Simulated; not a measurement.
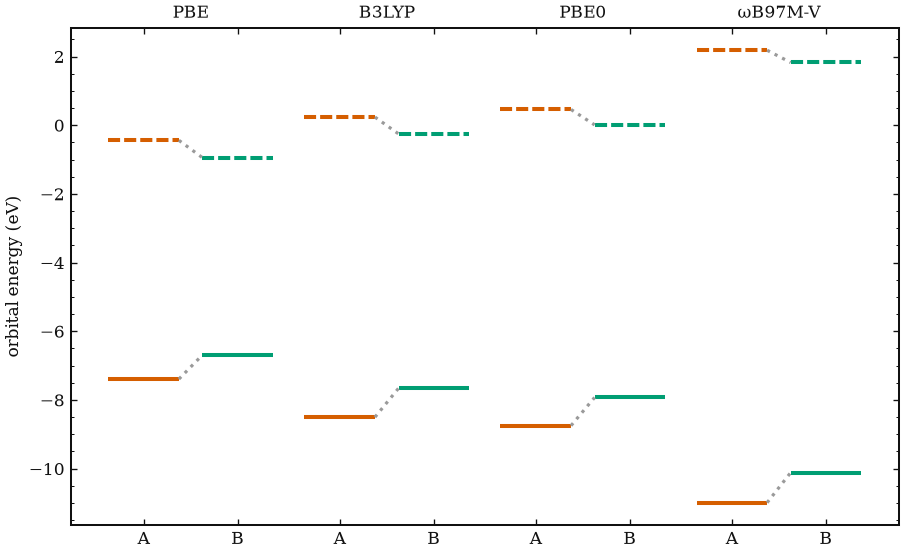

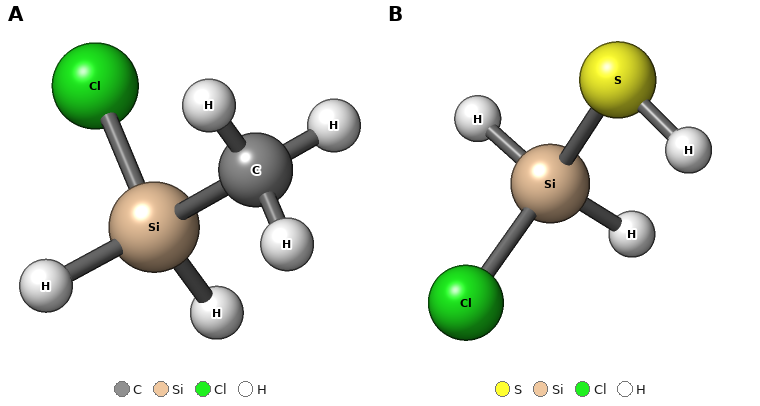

One change: A, CH₅ClSi (SMILES C[SiH2]Cl), becomes B, SiH₃SCl (SMILES S[SiH2]Cl). CH₃ on Si is replaced by SH. HOMO (solid) and LUMO (dashed) computed in def2-TZVPP at PBE0-D4/def2-TZVP geometries, both minima by their frequencies, gas phase. Empty levels above zero depend strongly on the basis.

Question: What does the change do to HOMO and LUMO?

Answer: PBE: the HOMO rises by 0.70 eV, the LUMO falls by 0.50 eV, and the separation goes from 6.95 to 5.75 eV. B3LYP: the HOMO rises by 0.84 eV, the LUMO falls by 0.49 eV, and the separation goes from 8.74 to 7.41 eV. PBE0: the HOMO rises by 0.82 eV, the LUMO falls by 0.45 eV, and the separation goes from 9.21 to 7.94 eV. ωB97M-V: the HOMO rises by 0.87 eV, the LUMO falls by 0.36 eV, and the separation goes from 13.17 to 11.94 eV.

Question: Do the functionals agree on the effect?

Answer: They agree on the direction for both levels; the HOMO shift lies between 0.70 and 0.87 eV and the LUMO shift between −0.50 and −0.36 eV, while the separations themselves differ by up to 6.2 eV between functionals.
